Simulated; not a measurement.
Consider Ga6AsP5 (zincblende [001] superlattice).

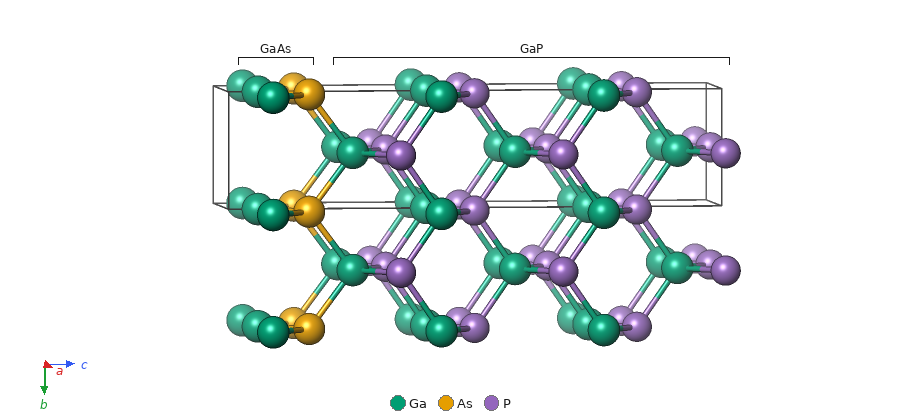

The structure (gallium teal, arsenic orange, phosphorus purple). 2×2×1 cells are drawn. Some periodic images of atoms are drawn too.

The cell holds 12 atoms: 6 Ga, 1 As and 5 P. Its edges and angles: a = 3.874 Å, b = 3.874 Å, c = 16.404 Å, α = 90.0°, β = 90.0°, γ = 90.0°. It derives from GaAs. Regions: GaAs, 2 atoms (1 Ga and 1 As); GaP, 10 atoms (5 Ga and 5 P). The structure's axis is c.

```xyz
12
Lattice="3.8744 0.0000 0.0000 0.0000 3.8744 0.0000 0.0000 0.0000 16.4043" Properties=species:S:1:pos:R:3 pbc="T T T"
Ga    0.0000    0.0000    0.6767
As    1.9372    0.0000    2.1274
Ga    1.9372    1.9372    3.5781
P     0.0000    1.9372    4.9280
Ga    0.0000    0.0000    6.2798
P     1.9372    0.0000    7.6297
Ga    1.9372    1.9372    8.9796
P     0.0000    1.9372   10.3296
Ga    0.0000    0.0000   11.6795
P     1.9372    0.0000   13.0295
Ga    1.9372    1.9372   14.3794
P     0.0000    1.9372   15.7312
```

The structure was relaxed with PBEsol. The runs that relaxed it are not among those shown.

Gaps computed with an electronic-structure code without a self-energy: PBEsol 1.36 eV and HSE06 2.12 eV.

What gap should G0W0 on PBEsol give (4×4×2 mesh, 1027 empty bands, screening to 150 eV, PAW set soft_1 files)?

About 1.97 eV: on its mesh the run moves the gap from 1.35 eV by +0.62 eV. Among the scalar-relativistic levels given, HSE06 is nearest (+0.15 eV). Bands and cutoff are finite, so the gap is not at the basis limit. The miss can reach some tenths of an eV and take either sign; the mesh is an error of its own. The 4×4×2 mesh is coarse for this cell (its supercell is 15 Å along the shortest edge). The RPA ε∞ on it, from the PBEsol start, is 11.62 and 15.06; such meshes misread the long-range screening, most where the gap is narrow. The many-body steps are scalar-relativistic: spin-orbit coupling is not in them.

What the underlying runs cost (Ga6AsP5, 12 atoms, cutoff 420 eV), all on 1 × NVIDIA H100 80GB HBM3 (shared by up to 6 runs) with 2 threads of AMD EPYC 7R13 (Zen 3), shared host:

| run | level | k-mesh | empty bands | screening cutoff | frequencies | wall time |
| --- | --- | --- | --- | --- | --- | --- |
| SCF and bands | PBEsol | 6×6×2 | – | – | – | 16 s |
| G0W0 | PBEsol | 4×4×2 | 1027 | 150 eV | contour deformation | 98 s |
| SCF and bands | HSE06 | 4×4×2 | – | – | – | 50 s |

[Paths, hosts, dates, memory and timing lines, banners, echoed tables and standing remarks are left out of the program output.]

[Logs are printed without paths, hosts, clocks, repeated set-up lines and the standing remarks that a program may print on its own settings, such as how far it seeks lower states.]

[Runs of the session that timed out or met a known fault of the program may be left out.]

[Cells called generated may have been cut or substituted from an entry of the Crystallography Open Database or the Materials Project.]

[Hosts, paths, dates, database ids (printed as entryN), source tags and the programs' standing remarks are cut or masked in the printed files.]
